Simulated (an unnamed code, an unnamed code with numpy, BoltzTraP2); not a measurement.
# NaTlI2 (invented, CuAu-ordered zincblende type): polar coupling, polarons and model mobilities

Wanted: Fröhlich constants, polaron energies and a first estimate of mobilities in NaTlI2 (invented, CuAu-ordered zincblende type). The cell was relaxed beforehand at this level; its volume lies 28.4 % over that of the starting entry.

Program: the unnamed code. Level of theory: DFT PBEsol, scalar-relativistic, plane waves, PAW. Results are calculated unless marked as measured.

## Step 1: Starting point

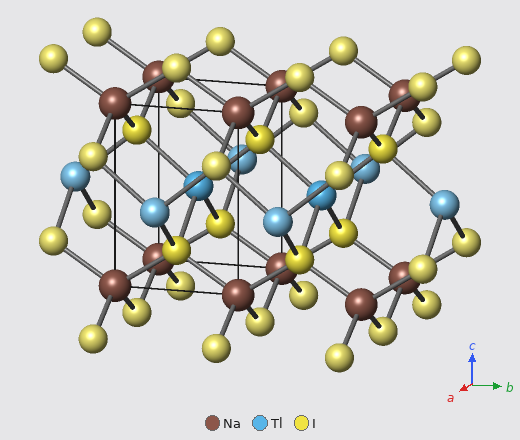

The starting structure, seen slightly off an axis (sodium brown, thallium blue, iodine yellow). 1×2×1 cells are drawn. Some periodic images of atoms are drawn too.

Structure file:

```cif
data_structure
_symmetry_space_group_name_H-M 'P 1'
_symmetry_Int_Tables_number 1
_cell_length_a 5.2145
_cell_length_b 5.2145
_cell_length_c 7.4519
_cell_angle_alpha 90.000
_cell_angle_beta 90.000
_cell_angle_gamma 90.000
_cell_volume 202.63
loop_
_atom_site_label
_atom_site_type_symbol
_atom_site_fract_x
_atom_site_fract_y
_atom_site_fract_z
_atom_site_occupancy
Na1 Na 0.00000 0.00000 0.00000 1
Tl2 Tl 0.50000 0.50000 0.50000 1
I3 I 0.00000 0.50000 0.21955 1
I4 I 0.50000 0.00000 0.78045 1
```

## Step 2: Tight relaxation

The runs that follow take small differences, which need a base closer to rest than an ordinary relaxation gives.

input.yaml reads:

```yaml
crystal:
  lattice:
    - [5.2145210312, 0.0, 0.0]
    - [0.0, 5.2145210312, 0.0]
    - [0.0, 0.0, 7.4518977022]
  atoms:
    - { symbol: Na, position: [0.0, 0.0, 0.0] }
    - { symbol: Tl, position: [0.5, 0.5, 0.5] }
    - { symbol: I, position: [0.0, 0.5, 0.2195470284] }
    - { symbol: I, position: [0.5, 0.0, 0.7804529716] }
kpoints:
  mp_grid: { grid: [6, 6, 4] }
hamiltonian:
  xc: pbesol
scf:
  occupations: { method: fixed }
output:
  forces: true
  stress: true
  eigenvalues: true
relax:
  adjacent_minimum: "off"
  f_tol: 0.001
  max_steps: 60
  cell: { stress_tol: 0.01 }
```

Run with:

```console
$ dft run input.yaml --threads 2 --pin off --max-ram 5120MiB --backend cpu --events-out ev --progress --plain --runs-dir out
```

Numbers of over 12 decimals in the logs are rounded to 6 here.

The log of the run:

```text
Engine: dft, x86_64-unknown-linux-gnu
Pseudopotentials: kind: paw
Pseudopotential: Na, paw, valence charge 9, recommended cutoff 420 eV (normal), Na.paw
Pseudopotential: Tl, paw, valence charge 13, recommended cutoff 420 eV (normal), Tl.paw
Pseudopotential: I, paw, valence charge 17, recommended cutoff 420 eV (normal), I.paw
Functional definition: PBEsol
  exchange = pbesol_x
[...]
F+E_penalty+E_count = -27639.33681157 eV   max|allowed force component| = 3.483e-4 eV/Å   (the final SCF, on the basis selected at the relaxed cell)
  cell:  # Å, volume = 202.5969 Å³
    - [5.215223, 0, 0]
    - [0, 5.215223, 0.0]
    - [0, 0.0, 7.448812]
  atoms:
    - { symbol: Na, position: [0, 0, 0.0] }
    - { symbol: Tl, position: [0.5, 0.5, 0.500000] }
    - { symbol: I, position: [0, 0.5, 0.219214] }
    - { symbol: I, position: [0.5, 0, 0.780786] }
[key lines of the parts left out:]
SCF converged after 6 iterations
Free energy (F): -27639.336812 eV
Fermi energy:    1.940789 eV
P = ⅓ Tr σ = -0.0010 GPa (-0.010 kbar)
```

Run time: 27 s. Hardware: 2 threads of Intel Xeon Platinum 8375C at 2.90GHz (Ice Lake), shared host; peak memory 0.57 GiB; 53 s of CPU time.

Little changed from the start: no atom moved by 0.005 Å and no cell edge by 0.1 %.

This step gave:

* free energy: -27639.3368 eV
* pressure: -0.001017 GPa
* energy per atom: -6909.8342 eV
* volume per atom: 50.65 Å³
* VBM k: -0.5, -0.5, -0.5
* CBM k: 0, 0, -0.5
* gap on the ground-state mesh: 2.624 eV
* direct gap on the ground-state mesh: 3.001 eV

## Step 3: Effective masses

Central differences along 13 directions give the curvature at each extremum. Two step lengths are used, which the caption names.

input.yaml reads:

```yaml
crystal:
  lattice:
    - [5.2152230948, 0.0, 0.0]
    - [0.0, 5.2152230948, 0.0]
    - [0.0, 0.0, 7.448812242]
  atoms:
    - { symbol: Na, position: [0.0, 0.0, 0.0] }
    - { symbol: Tl, position: [0.5, 0.5, 0.5] }
    - { symbol: I, position: [0.0, 0.5, 0.2192141479] }
    - { symbol: I, position: [0.5, 0.0, 0.7807858521] }
kpoints:
  mp_grid: { grid: [6, 6, 4] }
hamiltonian:
  xc: pbesol
scf:
  occupations: { method: gaussian, width: 0.01 }
  n_extra_bands: 10
output:
  eigenvalues: true
  eigenstates:
    kpoints:
      - [0.0, 0.0, -0.5]
      - [0.006640228, 0.0, -0.5]
      - [0.0, 0.006640228, -0.5]
      - [0.0, 0.0, -0.490515878]
      - [0.00469535, 0.00469535, -0.5]
      - [0.00469535, -0.00469535, -0.5]
      - [0.00469535, 0.0, -0.493293713]
      - [0.00469535, 0.0, -0.506706287]
      [... 257 more points cut here ...]
checkpoint:
  read: start.run
  write: ck
  compress: false
  write_wavefunctions: false
  write_every: 100000
```

The log of the run:

```text
Warning: checkpoint.read: basis.xc_grid differs: saved 2, current 1 (points along each axis for each point of the dense box; where the key is left out runs that use forces, runs that use the stress, dielectric runs by a finite field, finite-displacement phonons, runs of phonons.displacement_patterns under a GGA or a meta-GGA, phonons by method: dfpt, dielectric runs by the response, runs on support functions, runs on [...]
[...]
--- Band table (eV; the first three rows and the last of 30) ---
  k-point 0: bands = [... 24 lower, 0.7021, 0.8194, 0.8194, 0.8782, 4.9366, 5.6449, 6.0641, 6.0641, ... 6 higher]
  k-point 1: bands = [... 24 lower, 0.3741, 0.7356, 0.7356, 1.3120, 4.7436, 5.9638, 6.1351, 6.1351, ... 6 higher]
  k-point 2: bands = [... 24 lower, 0.5387, 0.5550, 0.5550, 1.5633, 4.5646, 6.2102, 6.2102, 6.5463, ... 6 higher]
  k-point 29: bands = [... 24 lower, 0.2205, 0.2205, 0.3134, 1.9408, 5.5286, 5.5286, 6.9369, 7.3949, ... 6 higher]
[key lines of the parts left out:]
SCF converged after 3 iterations
Free energy (F): -27639.336840 eV
Fermi energy:    3.252715 eV
```

It took 51 s on 2 threads; peak memory 1.1 GiB.

Numbers from this step:

```
gap                             : 2.624 eV
least direct gap at the extrema : 3.001 eV
```

Principal masses from central differences at 0.008 and 0.03 1/Å; none where several bands meet, where no mass tensor could be fitted or where the gap at the point is too small for a parabola. Band extrema:

| band | point | k1 | k2 | k3 | valleys in the zone | degeneracy | E - E_VBM (eV) | direct gap there (eV) | m1 (m_e) | m2 (m_e) | m3 (m_e) | DOS mass of one valley (m_e) | conductivity mass (m_e) | non-parabolicity (1/eV) |
| --- | --- | --- | --- | --- | --- | --- | --- | --- | --- | --- | --- | --- | --- | --- |
| conduction | Z | 0 | 0 | -0.5 | 1 | 1 | 2.624 | 3.001 | 0.439 | 0.439 | 0.765 | 0.528 | 0.512 | - |
| conduction | M | -0.5 | -0.5 | 0 | 1 | 2 | 2.892 | 3.383 | - | - | - | - | - | - |
| conduction | R | 0 | -0.5 | -0.5 | 2 | 1 | 3.211 | 4.031 | 0.87 | 1.14 | 1.32 | 1.09 | 1.08 | - |
| valence | A | -0.5 | -0.5 | -0.5 | 1 | 1 | 0 | 3.588 | 0.635 | 1.39 | 1.39 | 1.07 | 0.995 | - |
| valence | (0.12,-0.5,0) | 0.125 | -0.5 | 0 | 4 | 1 | -0.2143 | 3.584 | 0.85 | 2.08 | 2.41 | 1.62 | 1.45 | - |

The refined gap is 2.624 eV, within a few meV of the value on the ground-state mesh. Spin–orbit coupling is left out, and with these heavy atoms it can move the edges and change the masses.

## Step 4: Deformation potentials

Levels of different cells share no zero. Differences between bands need none; single edges are taken against the potential at the nuclei and a deep semicore band.

This step: DFT PBEsol, scalar-relativistic, plane waves, PAW (unnamed code with numpy post-processing).

Numbers from this step:

| Property | Result |
| --- | --- |
| modulus for uniform scaling (Voigt) | 10.8 GPa |
| conduction volume potential | 1.445 eV, from the deepest semicore band |
| valence volume potential | 0.167 eV, from the deepest semicore band |
| longitudinal constants | 12.1, 12.1, 11.4 GPa, along x, y and z of the run's Cartesian frame, ions relaxed |
| effective acoustic potentials | 1.46, 1.36 eV, electrons and holes, as the scattering model takes them: the volume part, with a shear part where a uniaxial potential or b and d were obtained; below cubic symmetry the r.m.s. over the strain directions that were run, each counted once |
| bulk modulus | 10.8 GPa |
| volume deformation potential of the gap | 1.278 eV, dE_gap/dlnV |
| pressure coefficient of the gap | -88.9 meV/GPa |

Central differences at +-0.005; hydro per unit volume strain; mean over a degenerate set; potential at the nuclei: smooth potential under a Gaussian of 0.2 Å, mean over atoms; neither reference gives absolute potentials. Deformation, by row:

| strain | band | point | kx (Å⁻¹) | ky (Å⁻¹) | kz (Å⁻¹) | dE/d(strain), from the electrostatic potential at the nuclei (eV) | the same from the deepest semicore band (eV) | lowest branch less the mean (eV) | highest branch less the mean (eV) |
| --- | --- | --- | --- | --- | --- | --- | --- | --- | --- |
| hydro | conduction | Z | 0 | 0 | -0.422 | -0.164 | 1.445 | - | - |
| hydro | conduction | M | -0.602 | -0.602 | 0 | 0.813 | 2.422 | 0 | 0 |
| hydro | conduction | R | 0 | -0.602 | -0.422 | -0.384 | 1.225 | - | - |
| hydro | valence | A | -0.602 | -0.602 | -0.422 | -1.442 | 0.167 | - | - |
| xx | conduction | Z | 0 | 0 | -0.422 | -0.325 | 1.415 | - | - |
| xx | conduction | M | -0.602 | -0.602 | 0 | 0.969 | 2.709 | -1.44 | 1.44 |
| xx | conduction | R | 0 | -0.602 | -0.422 | 0.317 | 2.057 | - | - |
| xx | conduction | R | -0.602 | 0 | -0.422 | 0.954 | 2.695 | - | - |
| xx | valence | A | -0.602 | -0.602 | -0.422 | -0.687 | 1.054 | - | - |
| zz | conduction | Z | 0 | 0 | -0.422 | 0.153 | 1.505 | - | - |
| zz | conduction | M | -0.602 | -0.602 | 0 | 0.492 | 1.844 | 0 | 0 |
| zz | conduction | R | 0 | -0.602 | -0.422 | -2.432 | -1.079 | - | - |
| zz | valence | A | -0.602 | -0.602 | -0.422 | -2.963 | -1.611 | - | - |

One per cent more volume, by uniform scaling, moves the gap of 2.62 eV by +13 meV.

## Step 5: Zone-centre phonons and dielectric response

The response to fields and displacements at Γ gives ε∞, the Born charges and the optical modes.

This step: DFT PBEsol, scalar-relativistic, plane waves, PAW (unnamed code).

input.yaml, the sections that differ from step 3:

```yaml
scf:
  occupations: { method: fixed }
output:
  eigenvalues: true
phonons:
  method: dfpt
  dielectric: true
  rigid_motions: translations
# crystal, kpoints, hamiltonian: as in step 3
# checkpoint: removed
```

The log of the run:

```text
[...]
Crystal: 4 atoms, lattice volume = 202.597 Å³
Basis set: ecut = 420 eV, 3969 PW (Γ), exchange–correlation on 72×72×100 points (8 copies of the dense FFT grid, shifted against one another)
Bands: 34, of which v1, the nominal top of the filled ones, is band 28 counted from 1 (27 counted from 0)
Symmetry: 8 space group operations
k-points: 76 of 144 (irreducible under 1 space group operation, time reversal used)
[...]
optical modes at Γ + LO–TO along q̂ = [1.0000, 0.0000, 0.0000]:
      ω (cm⁻¹)  modes    IR ((D/Å)²/amu)
[...]
optical modes at Γ + LO–TO along q̂ = [0.0000, 1.0000, 0.0000]:
      ω (cm⁻¹)  modes    IR ((D/Å)²/amu)
[...]
optical modes at Γ + LO–TO along q̂ = [0.0000, 0.0000, 1.0000]:
      ω (cm⁻¹)  modes    IR ((D/Å)²/amu)
[...]
68.44      1             0.0000
         79.67      1             0.3375
        137.34      2             2.4784
        154.37      1             1.8887
[key lines of the parts left out:]
SCF converged after 9 iterations
Free energy (F): -27639.336812 eV
Fermi energy:    1.940787 eV
```

Run time: 3 min. Hardware: 2 threads; peak memory 2.2 GiB.

Numbers from this step:

```yaml
point_group: -42m
```

ε∞:

```
3.21 0.00 0.00
0.00 3.21 0.00
0.00 0.00 3.30
```

ε₀ (ions relaxed, fixed cell):

```
6.07 0.00 0.00
0.00 6.07 0.00
0.00 0.00 5.72
```

Born charge (rows field, columns displacement) (e), principal values of the symmetric part by kind of site:

| atom | atoms with these values | low | middle | high | mean |
| --- | --- | --- | --- | --- | --- |
| Na1 | 1 | 1.03 | 1.03 | 1.16 | 1.08 |
| Tl2 | 1 | 1.38 | 1.38 | 1.48 | 1.41 |
| I3 | 2 | -1.55 | -1.32 | -0.86 | -1.25 |

In full for Tl2:

```
1.38 0.00 0.00
0.00 1.38 0.00
0.00 0.00 1.48
```

No LO-TO term; unit eigenvectors of the mass-weighted matrix. The modes at Γ (shares of kinetic energy by element, %):

| mode | frequency (cm⁻¹) | symmetry | Na % | Tl % | I % |
| --- | --- | --- | --- | --- | --- |
| 1 | 0.0 | - | 5 | 42 | 53 |
| 2 | 0.0 | - | 5 | 42 | 53 |
| 3 | 0.0 | - | 5 | 42 | 53 |
| 4 | 16.5 | E | 10 | 15 | 74 |
| 5 | 16.5 | E | 10 | 15 | 74 |
| 6 | 66.0 | E | 0 | 42 | 58 |
| 7 | 66.0 | E | 0 | 42 | 58 |
| 8 | 68.4 | - | 0 | 0 | 100 |
| 9 | 69.1 | - | 0 | 56 | 43 |
| 10 | 135.3 | B2 | 95 | 1 | 4 |
| 11 | 137.3 | E | 85 | 0 | 15 |
| 12 | 137.3 | E | 85 | 0 | 15 |

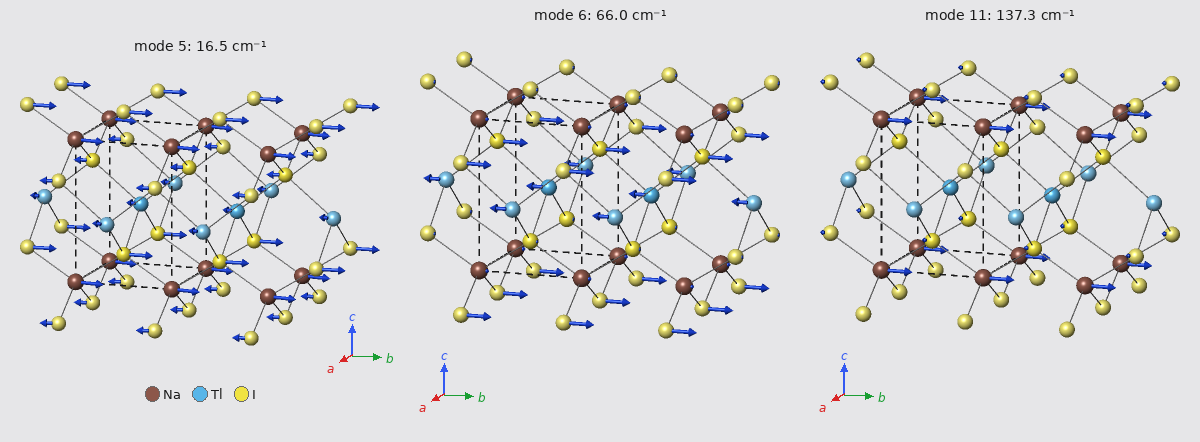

Displacement patterns of modes 5, 6 and 11 at Γ; arrows are exaggerated. 1×2×1 cells are drawn. Some periodic images of atoms are drawn too.

The ions raise the dielectric constant from 3.24 to 5.95, as means over the axes. At Γ itself the modes leave out the LO-TO term; with it the longitudinal polar modes lie above their transverse partners.

## Step 6: Models fed with these numbers

The masses and dielectric data now enter closed formulas: Feynman's polaron for polar coupling.

This step: DFT PBEsol, scalar-relativistic, plane waves, PAW (unnamed code with numpy post-processing).

Isotropic Froehlich model, one effective LO mode; binding, v, w, mass and radius near 0 K, while the mobility takes v and w at 300 K. Polarons, by row:

| carrier | Froehlich alpha | alpha hw (meV) | Feynman binding energy (meV) | v | w | model mass v²/w² (band masses) | radius (Å) | Hellwarth mobility at 300 K (cm²/Vs) |
| --- | --- | --- | --- | --- | --- | --- | --- | --- |
| electron | 3.09 | 45.7 | 48.1 | 3.4 | 2.49 | 1.87 | 30.4 | 17.1 |
| hole | 4.4 | 65 | 70.2 | 3.77 | 2.22 | 2.89 | 17.1 | 4.88 |

Polar modes alone. Electron mobility, Hellwarth polaron against temperature:

| temperature (K) | electron mobility, Hellwarth polaron (cm²/Vs) |
| --- | --- |
| 100 | 36.3 |
| 150 | 25 |
| 200 | 20.8 |
| 300 | 17.1 |
| 400 | 15.2 |
| 500 | 14 |
| 700 | 12.3 |

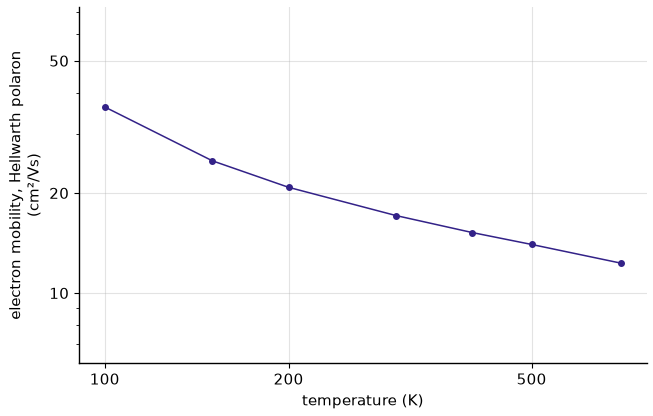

Electron mobility, Hellwarth polaron against temperature.

Polar modes alone. Table of hole mobility, Hellwarth polaron by temperature:

| temperature (K) | hole mobility, Hellwarth polaron (cm²/Vs) |
| --- | --- |
| 100 | 8.96 |
| 150 | 6.44 |
| 200 | 5.6 |
| 300 | 4.88 |
| 400 | 4.5 |
| 500 | 4.23 |
| 700 | 3.84 |

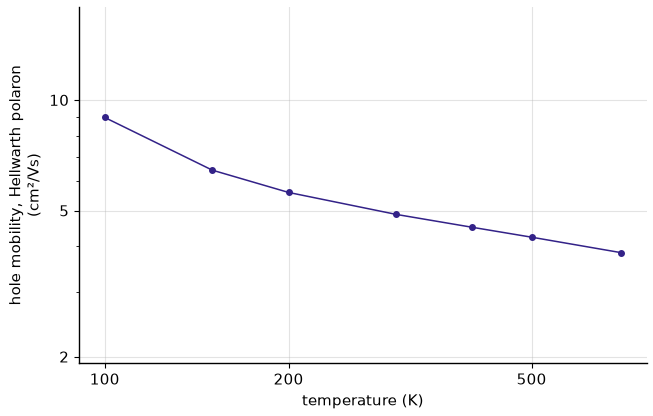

Hole mobility, Hellwarth polaron, plotted against temperature.

Formulas: α = (e²/4πε₀ħ)(1/ε∞ − 1/ε₀)√(m/2ħω) with the density-of-states mass of one valley; Feynman's variational v and w at temperature (Ōsaka), with Hellwarth's mobility on the conductivity mass; acoustic rate ∝ D² kT g(E)/C; Brooks–Herring impurities; elastic rates added at each energy, and the polar term solved with its in-scattering on Rode's ladder of energies E ± ħω; hydrogenic level 13.6 eV · m/ε₀² on the conductivity mass.

The models took:

| Property | Result |
| --- | --- |
| masses from | DFT PBEsol, scalar-relativistic, plane waves, PAW  |
| coupling from | DFT PBEsol, scalar-relativistic, plane waves, PAW  |
| ε∞ | 3.244  |
| ε static | 5.952  |
| LO energy | 14.77 meV, effective (Hellwarth-Biaggio B) |
| longitudinal modulus | 11.9 GPa |
| potential reference | deepest semicore band  |
| electron DOS mass | 0.528 m_e, one valley and band |
| electron conductivity mass | 0.512 m_e |
| electron valleys or bands | 1  |
| hole DOS mass | 1.07 m_e, one valley and band |
| hole conductivity mass | 0.995 m_e |
| hole valleys or bands | 1  |

## Step 7: Results

```
electron polaron : α = 3.09, binding 48.1 meV, Hellwarth mobility (polar modes) 17.1 cm²/Vs at 300 K
hole polaron     : α = 4.4, binding 70.2 meV, Hellwarth mobility (polar modes) 4.88 cm²/Vs at 300 K
```

What this shows: Both carriers couple with intermediate strength, and form large polarons of raised mass. No relaxation-time mobility is given for the electron: its polar coupling is too strong for a scattering picture. No relaxation-time mobility is given for the hole: its polar coupling is too strong for a scattering picture. The continuum model cannot tell whether a carrier traps itself on a few atoms, as holes do in many halides and oxides. The pressure coefficient in the table follows from the strain along each axis, since pressure strains this cell unevenly. These are closed-form models on parabolic, isotropic bands, good for trends. They leave out intervalley, optical deformation and piezoelectric scattering, so where polar coupling is weak the mobilities can be several times too high, for holes up to ten times. Semilocal functionals usually give gaps that are too small, and light masses that are too light along with them. Spin–orbit coupling is left out, which can shift and split bands of the heavier elements. The structure was built on a prototype and is not known to exist; its stability against other structures was not tested. Below cubic symmetry pressure strains the axes unequally, so the pressure coefficient is built from the potentials along the axes and differs from −a/B.

[Launcher and loader lines and one remark on files are left out of these logs.]

[Logs are printed without paths, hosts, clocks, repeated set-up lines and the standing remarks that a program may print on its own settings, such as how far it seeks lower states.]

[Hosts, paths, dates, database ids (printed as entryN), source tags and the programs' standing remarks are cut or masked in the printed files.]
